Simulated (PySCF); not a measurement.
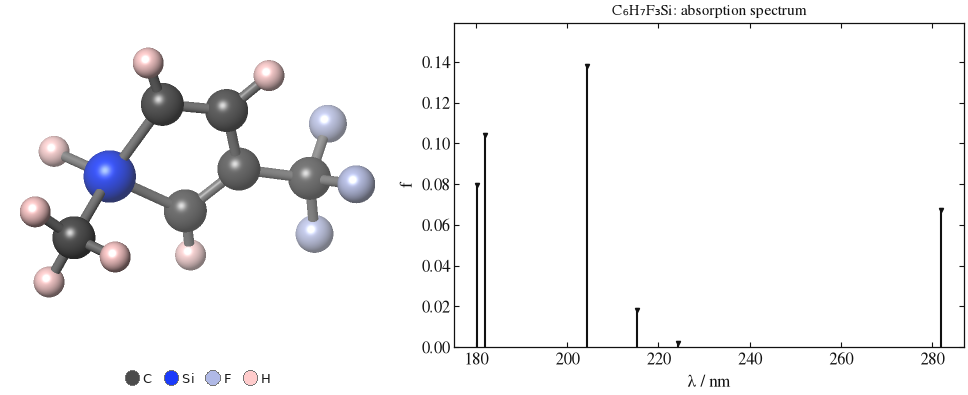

Computed absorption of C₆H₇F₃Si, SMILES C[Si@H]1C=CC(C(F)(F)F)=C1. Vertical TDDFT excitations, PBE0/def2-SVPD (IEF-PCM benzene) with PySCF, at a PBE0-D3(BJ)/def2-SVP geometry (no frequency check). Only the first 6 singlet excitations are included.

> Which of the computed transitions is the brightest, and what character does the calculation give it?

S4 at 6.07 eV (204 nm), f = 0.138, mainly HOMO−2 → LUMO (52 %).

> Does any vertical transition fall in the visible?

No singlet lies below 3.1 eV (beyond 400 nm), so at this level no vertical transition falls in the visible.

> Where is the lowest singlet, and is it bright?

S1 lies at 4.40 eV (282 nm) with f = 0.067, mainly HOMO → LUMO (98 %); it is bright.

Known limits of this run: core orbitals are frozen in the response.

Time and hardware: the TDDFT PBE0/def2-SVPD run behind this (17 atoms in its input) took 81 s (wall time) on one thread of Arm Neoverse V2, with a peak memory of 1.1 GiB. The host was shared, so the time is rough.
